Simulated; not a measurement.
## Run report: MgNi$_{2}$Se$_{3}$, geometry relaxation (part 1 of 3)

System: MgNi$_{2}$Se$_{3}$ (12 atoms in the cell).
Method: DFT PBE, scalar-relativistic, plane waves, PAW, spin-polarised.

The structure was made by a generator, so it may or may not be a known phase. Figures and captions count atoms from 1; the log counts them from 0 in places.

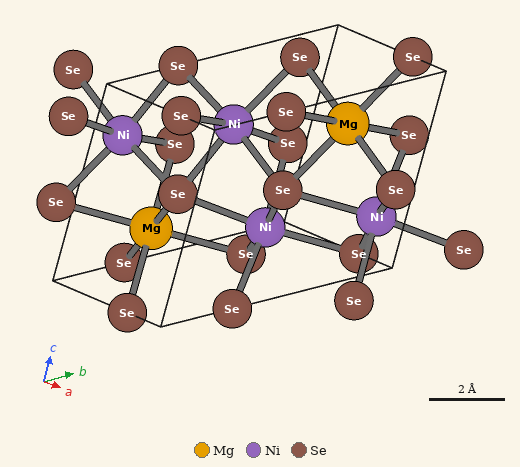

**Figure 1.** The input geometry (ball-and-stick view of the reduced cell, seen slightly off an axis; bonded neighbours outside the cell are drawn too). An atom can appear more than once, as a periodic image.

Input
```yaml
crystal:
  lattice:
    - [3.2392650961, 1.8701905752, 5.7593356724]
    - [-3.2392650961, 1.8701905752, 5.7593356724]
    - [0.0, -3.7403811504, 5.7593356724]
  atoms:
    - { symbol: Mg, position: [0.7500079615, 0.7500079615, 0.7500079615] }
    - { symbol: Mg, position: [0.2499920385, 0.2499920385, 0.2499920385] }
    - { symbol: Ni, position: [0.0890595801, 0.0890595801, 0.0890595801], spin: -0.76 }
    - { symbol: Ni, position: [0.9109404199, 0.9109404199, 0.9109404199], spin: -0.76 }
    - { symbol: Ni, position: [0.410949129, 0.410949129, 0.410949129], spin: 0.76 }
    - { symbol: Ni, position: [0.589050871, 0.589050871, 0.589050871], spin: 0.76 }
    - { symbol: Se, position: [0.1907108401, 0.5, 0.8092891599] }
    - { symbol: Se, position: [0.8092891599, 0.1907108401, 0.5] }
    - { symbol: Se, position: [0.5, 0.8092891599, 0.1907108401] }
    - { symbol: Se, position: [0.6906380292, 0.3093619708, 0.0] }
    - { symbol: Se, position: [0.3093619708, 0.0, 0.6906380292] }
    - { symbol: Se, position: [0.0, 0.6906380292, 0.3093619708] }
basis:
  ecutwfc: 420
kpoints:
  mp_grid: { grid: [6, 6, 6] }
hamiltonian:
  xc: pbe
scf:
  occupations: { method: gaussian, width: 0.1 }
output:
  forces: true
  stress: true
  eigenvalues: true
  populations: true
magnetization:
  spin_polarized: true
relax:
  adjacent_minimum: "off"
  f_tol: 0.01
  max_steps: 80
  cell: { stress_tol: 0.05 }
```

Hardware: 4 threads of Intel Xeon @ 2.50GHz (Skylake/Cascade Lake), 189 GiB of memory available, shared host.

Launched with:
```bash
dft run input.yaml --threads 4 --pin off --max-ram 8192MiB --backend cpu --events-out ev --progress --plain --runs-dir out
```

Output
```
Engine: dft, x86_64-unknown-linux-gnu
Pseudopotentials: kind: paw
Pseudopotential: Mg, paw, valence charge 10, recommended cutoff 420 eV (normal), Mg.paw
Pseudopotential: Ni, paw, valence charge 18, recommended cutoff 420 eV (normal), Ni.paw
Pseudopotential: Se, paw, valence charge 16, recommended cutoff 420 eV (normal), Se.paw
Functional definition: PBE
  parameter kappa = 0.804
  parameter beta = 0.06672455060314922
  exchange = pbe_x(kappa = kappa, mu = beta*pi^2/3)
  correlation = pbe_c(beta = beta)
Crystal: 12 atoms, lattice volume = 209.342 Å³
Basis set: ecut = 420 eV, 4117 PW (Γ), exchange–correlation on 96×96×96 points (8 copies of the dense FFT grid, shifted against one another)
Bands: 115, of which v1, the nominal top of the filled ones, is band 94 counted from 1 (93 counted from 0)
Symmetry: 6 space group operations
Space group: R32 (ITA 155), of the structure as read, at distance tolerance 5.9e-5 Å
Magnetic group: BNS 155.45 (UNI 1275), of the structure as read, at distance tolerance 5.9e-5 Å
k-points: 32 of 216 (time reversal used)
Non-local potential: Mg, projectors of the file, l = 0: 3, l = 1: 2, l = 2: 1
Non-local potential: Ni, projectors of the file, l = 0: 3, l = 1: 2, l = 2: 3, l = 3: 1
Non-local potential: Se, projectors of the file, l = 0: 2, l = 1: 2, l = 2: 3, l = 3: 1
PAW form: soft (Blöchl's): semilocal exchange-correlation on the pseudo side does not see the compensation charge
PAW one-centre angular grid: Mg, 110 points (default); XC on 64 Gauss nodes
PAW one-centre angular grid: Ni, 590 points (default); XC on 64 Gauss nodes
PAW one-centre angular grid: Se, 590 points (default); XC on 64 Gauss nodes
Initial density: superposition of atomic densities (chi_scale 0.1, normalization cell, long waves kept (reshape's long-wave potential 0.01 eV rms))
Starting moments: Σ|m| = 3.04 μB on 4 of 12 sites
Starting magnetic order: compensated ferrimagnet; no operation exchanges its spin sublattices
Initial wavefunctions: pseudopotential atomic-orbital guess
Functional: x = pbe(κ = 0.804, μ = 0.2195149727645171), c = pbe(β = 0.06672455060314922)
SCF iter   1: F=—  HF=-60020.319959 eV  |F-HF|=—  |Δ(HF+E_count)|=         —  Δρ=7.08e-2 (↑7.08e-2 ↓7.08e-2)  dr2=3.24e1  dr2_m=2.21e-1  M=-0.000 μB ∫|m|=2.517 μB  β_m=0.30  ethr=3.10e-3  ⟨swp⟩=5.0  Hψ=23755  notcnv=0  defer=190
Mixer restart at iter 1: flushing history
preconditioner: auto → Kerker (q_TF=auto, 2.680 Å⁻¹)  [metal: Δε(μ)=0.019 eV  Ē_g=8.805 eV  σ=0.100 eV  W_gap=0.11  n_scr=64 (ndim 8)  ℏωp=23.0 eV  f_vac=0.000  D(μ)=5.67/eV (n_scr^D=34)]
spin=Collinear: Kerker preconditioning applied to the charge; magnetization (m = ρ↑ − ρ↓) channel mixes plain (no charge-response kernel on spin).
SCF iter   2: F=—  HF=-60024.668170 eV  |F-HF|=—  |Δ(HF+E_count)|=    4.35e0  Δρ=2.36e-2 (↑2.36e-2 ↓2.36e-2)  dr2=4.88e0  dr2_m=8.52e-2  M=-0.000 μB ∫|m|=2.820 μB  β_m=0.35  ethr=3.10e-3  ⟨swp⟩=3.0  Hψ=15058  notcnv=0  defer=824
SCF iter   3: F=—  HF=-60025.746705 eV  |F-HF|=—  |Δ(HF+E_count)|=    1.08e0  Δρ=1.88e-2 (↑1.88e-2 ↓1.88e-2)  dr2=3.55e0  dr2_m=4.34e-2  M=-0.000 μB ∫|m|=2.736 μB  β_m=0.49  ethr=2.59e-3  ⟨swp⟩=2.1  Hψ=8996  notcnv=0  defer=812
SCF iter   4: F=—  HF=-60026.033847 eV  |F-HF|=—  |Δ(HF+E_count)|=   2.87e-1  Δρ=7.67e-3 (↑7.67e-3 ↓7.67e-3)  dr2=2.19e-1  dr2_m=7.61e-3  M=-0.001 μB ∫|m|=2.717 μB  β_m=0.75  ethr=1.89e-3  ⟨swp⟩=3.0  Hψ=10399  notcnv=0  defer=812
SCF iter   5: F=—  HF=-60026.223230 eV  |F-HF|=—  |Δ(HF+E_count)|=         —  Δρ=3.93e-3 (↑3.90e-3 ↓3.93e-3)  dr2=6.38e-2  dr2_m=7.83e-3  M=-0.001 μB ∫|m|=2.834 μB  β_m=0.75  ethr=1.17e-4  ⟨swp⟩=2.0  Hψ=13473  notcnv=0  defer=836
Mixer restart at iter 5: flushing history
SCF iter   6: F=—  HF=-60026.238423 eV  |F-HF|=—  |Δ(HF+E_count)|=   1.52e-2  Δρ=2.99e-3 (↑2.99e-3 ↓2.99e-3)  dr2=5.48e-2  dr2_m=1.95e-4  M=-0.001 μB ∫|m|=2.820 μB  β_m=0.63  ethr=3.39e-5  ⟨swp⟩=2.0  Hψ=13880  notcnv=0  defer=836
SCF iter   7: F=—  HF=-60026.225200 eV  |F-HF|=—  |Δ(HF+E_count)|=   1.32e-2  Δρ=3.10e-3 (↑3.02e-3 ↓3.10e-3)  dr2=2.62e-2  dr2_m=9.51e-3  M=-0.001 μB ∫|m|=2.943 μB  β_m=0.43  ethr=2.91e-5  ⟨swp⟩=2.0  Hψ=13474  notcnv=0  defer=836
SCF iter   8: F=—  HF=-60026.225432 eV  |F-HF|=—  |Δ(HF+E_count)|=   2.33e-4  Δρ=1.89e-3 (↑1.89e-3 ↓1.86e-3)  dr2=8.50e-3  dr2_m=4.58e-3  M=-0.001 μB ∫|m|=2.984 μB  β_m=0.26  ethr=1.40e-5  ⟨swp⟩=2.4  Hψ=13377  notcnv=0  defer=824
SCF iter   9: F=—  HF=-60026.225099 eV  |F-HF|=—  |Δ(HF+E_count)|=   3.34e-4  Δρ=1.07e-3 (↑9.85e-4 ↓1.07e-3)  dr2=1.77e-3  dr2_m=1.75e-3  M=-0.001 μB ∫|m|=3.030 μB  β_m=0.58  ethr=4.52e-6  ⟨swp⟩=3.0  Hψ=13264  notcnv=0  defer=824
SCF iter  10: F=—  HF=-60026.225615 eV  |F-HF|=—  |Δ(HF+E_count)|=   5.17e-4  Δρ=4.04e-4 (↑4.04e-4 ↓1.19e-4)  dr2=3.66e-4  dr2_m=4.47e-5  M=-0.003 μB ∫|m|=3.124 μB  β_m=0.44  ethr=9.41e-7  ⟨swp⟩=2.0  Hψ=11424  notcnv=0  defer=824
SCF iter  11: F=—  HF=-60026.225590 eV  |F-HF|=—  |Δ(HF+E_count)|=   2.57e-5  Δρ=8.75e-5 (↑7.55e-5 ↓8.75e-5)  dr2=1.72e-5  dr2_m=3.96e-6  M=-0.001 μB ∫|m|=3.136 μB  β_m=0.69  ethr=1.95e-7  ⟨swp⟩=2.0  Hψ=8755  notcnv=0  defer=824
SCF iter  12: F=—  HF=-60026.225584 eV  |F-HF|=—  |Δ(HF+E_count)|=   5.96e-6  Δρ=7.62e-5 (↑7.18e-5 ↓7.62e-5)  dr2=1.45e-5  dr2_m=5.99e-6  M=-0.001 μB ∫|m|=3.142 μB  β_m=0.85  ethr=9.15e-9  ⟨swp⟩=2.0  Hψ=9255  notcnv=0  defer=824
SCF iter  13: F=—  HF=-60026.225586 eV  |F-HF|=—  |Δ(HF+E_count)|=   1.95e-6  Δρ=4.48e-5 (↑4.48e-5 ↓4.25e-5)  dr2=1.18e-5  dr2_m=4.89e-7  M=-0.001 μB ∫|m|=3.149 μB  β_m=0.86  ethr=7.71e-9  ⟨swp⟩=2.0  Hψ=9539  notcnv=0  defer=824
SCF iter  14: F=—  HF=-60026.225584 eV  |F-HF|=—  |Δ(HF+E_count)|=   1.35e-6  Δρ=6.51e-6 (↑4.74e-6 ↓6.51e-6)  dr2=2.14e-7  dr2_m=3.75e-9  M=-0.001 μB ∫|m|=3.147 μB  β_m=0.93  ethr=6.29e-9  ⟨swp⟩=2.0  Hψ=8599  notcnv=0  defer=824
SCF iter  15: F=—  HF=-60026.225584 eV  |F-HF|=—  |Δ(HF+E_count)|=   4.15e-8  Δρ=4.34e-6 (↑3.62e-6 ↓4.34e-6)  dr2=9.40e-8  dr2_m=6.18e-9  M=-0.001 μB ∫|m|=3.147 μB  β_m=0.95  ethr=1.14e-10  ⟨swp⟩=2.0  Hψ=12220  notcnv=0  defer=824
SCF iter  16: F=-60026.225584 eV  HF=-60026.225584 eV  |F-HF|=1.89e-8  |Δ(HF+E_count)|=   1.63e-8  Δρ=1.70e-6 (↑1.35e-6 ↓1.70e-6)  dr2=1.78e-8  dr2_m=9.53e-11  M=-0.001 μB ∫|m|=3.147 μB  ethr=5.00e-11  ⟨swp⟩=8.3  Hψ=33971  notcnv=0
SCF 1 converged in 16 iterations: F = -60026.225584 eV  dr2 = 1.78e-8
  greatest PAW one-centre occupation: 1.001 electrons in one spin orbital (limit 2), on the Ni atom at site 3 (counted from 0), in its partial waves of l = 1
relax step   1: F+E_penalty+E_count = -60026.22558430 eV  Δ(F+E_penalty+E_count) = +0.000e0 eV  max|allowed force component| = 4.106e-2 eV/Å  Δτ_max = 0.0000 Å  P = -0.119 GPa  Ω = 209.342 Å³  (16 SCF iters, dr2 threshold 1.00e-7 eV, accepted)
Crystal: 12 atoms, lattice volume = 209.129 Å³
Basis set: ecut = 420 eV, 4093 PW (Γ), exchange–correlation on 96×96×96 points (8 copies of the dense FFT grid, shifted against one another)
Initial density: handed on by an earlier stage of this run
Starting moments: Σ|m| = 3.04 μB on 4 of 12 sites; this step starts from the density that it was given
Initial wavefunctions: those handed on with the density
iter 1 solved again at ethr=3.73e-8 eV; its pass at ethr=3.10e-3 eV (dr2=7.01e-5 eV) is discarded
SCF iter   1: F=—  HF=-60026.226276 eV  |F-HF|=—  |Δ(HF+E_count)|=         —  Δρ=1.48e-4 (↑1.44e-4 ↓1.48e-4)  dr2=7.20e-5  dr2_m=3.36e-6  M=-0.001 μB ∫|m|=3.147 μB  β_m=0.65  ethr=3.73e-8  ⟨swp⟩=2.0  Hψ=28301  notcnv=0
preconditioner: auto → Kerker (q_TF=auto, 2.115 Å⁻¹)  [metal: Δε(μ)=0.003 eV  Ē_g=9.081 eV  σ=0.100 eV  W_gap=0.02  n_scr=26 (ndim 8)  ℏωp=23.0 eV  f_vac=0.015  D(μ)=5.59/eV (n_scr^D=34)]
spin=Collinear: Kerker preconditioning applied to the charge; magnetization (m = ρ↑ − ρ↓) channel mixes plain (no charge-response kernel on spin).
SCF iter   2: F=—  HF=-60026.226275 eV  |F-HF|=—  |Δ(HF+E_count)|=   8.06e-7  Δρ=7.81e-5 (↑7.81e-5 ↓7.07e-5)  dr2=2.53e-5  dr2_m=2.18e-6  M=-0.001 μB ∫|m|=3.145 μB  β_m=0.60  ethr=3.73e-8  ⟨swp⟩=2.0  Hψ=9184  notcnv=0
SCF iter   3: F=—  HF=-60026.226286 eV  |F-HF|=—  |Δ(HF+E_count)|=   1.16e-5  Δρ=6.46e-5 (↑5.29e-5 ↓6.46e-5)  dr2=7.32e-6  dr2_m=3.28e-6  M=-0.000 μB ∫|m|=3.144 μB  β_m=0.66  ethr=1.35e-8  ⟨swp⟩=2.0  Hψ=13324  notcnv=0
SCF iter   4: F=—  HF=-60026.226288 eV  |F-HF|=—  |Δ(HF+E_count)|=   1.56e-6  Δρ=5.84e-5 (↑5.84e-5 ↓4.93e-5)  dr2=6.63e-6  dr2_m=4.17e-6  M=-0.000 μB ∫|m|=3.142 μB  β_m=0.59  ethr=3.89e-9  ⟨swp⟩=2.0  Hψ=13323  notcnv=0
SCF iter   5: F=—  HF=-60026.226289 eV  |F-HF|=—  |Δ(HF+E_count)|=   9.91e-7  Δρ=2.71e-5 (↑2.71e-5 ↓2.68e-5)  dr2=6.28e-7  dr2_m=1.28e-6  M=-0.000 μB ∫|m|=3.139 μB  β_m=0.89  ethr=3.53e-9  ⟨swp⟩=2.0  Hψ=9741  notcnv=0
SCF iter   6: F=—  HF=-60026.226290 eV  |F-HF|=—  |Δ(HF+E_count)|=   8.72e-7  Δρ=9.85e-6 (↑6.88e-6 ↓9.85e-6)  dr2=1.91e-7  dr2_m=6.35e-8  M=-0.000 μB ∫|m|=3.136 μB  β_m=0.75  ethr=3.34e-10  ⟨swp⟩=2.0  Hψ=13238  notcnv=0
SCF iter   7: F=—  HF=-60026.226290 eV  |F-HF|=—  |Δ(HF+E_count)|=   1.02e-7  Δρ=3.63e-6 (↑3.21e-6 ↓3.63e-6)  dr2=3.28e-8  dr2_m=1.04e-8  M=-0.000 μB ∫|m|=3.135 μB  β_m=0.77  ethr=1.02e-10  ⟨swp⟩=2.0  Hψ=12424  notcnv=0
SCF iter   8: F=—  HF=-60026.226290 eV  |F-HF|=—  |Δ(HF+E_count)|=   5.22e-9  Δρ=1.63e-6 (↑4.31e-7 ↓1.63e-6)  dr2=4.00e-9  dr2_m=1.38e-9  M=-0.000 μB ∫|m|=3.135 μB  β_m=0.88  ethr=1.75e-11  ⟨swp⟩=2.0  Hψ=12938  notcnv=0
SCF iter   9: F=-60026.226290 eV  HF=-60026.226290 eV  |F-HF|=3.07e-8  |Δ(HF+E_count)|=   5.22e-9  Δρ=3.12e-6 (↑3.12e-6 ↓1.38e-6)  dr2=3.06e-8  dr2_m=1.54e-9  M=-0.000 μB ∫|m|=3.135 μB  ethr=2.13e-12  ⟨swp⟩=1.0  Hψ=21047  notcnv=0
SCF 2 converged in 9 iterations: F = -60026.226290 eV  dr2 = 3.06e-8
relax step   2: F+E_penalty+E_count = -60026.22628970 eV  Δ(F+E_penalty+E_count) = -7.054e-4 eV  max|allowed force component| = 1.837e-2 eV/Å  Δτ_max = 0.0040 Å  P = -0.030 GPa  Ω = 209.129 Å³  energy of the carried Pulay correction = +3.264e-5 eV  (9 SCF iters, dr2 threshold 1.05e-7 eV, accepted)
Crystal: 12 atoms, lattice volume = 209.077 Å³
iter 1 solved again at ethr=5.63e-8 eV; its pass at ethr=3.10e-3 eV (dr2=1.06e-4 eV) is discarded
```

Time and hardware: the PBE cell relaxation behind this (12 atoms in its input) took 7.5 min (wall time) on 4 threads of Intel Xeon at 2.5 GHz (Skylake/Cascade Lake). The machine was shared with other jobs. The program was a development build.
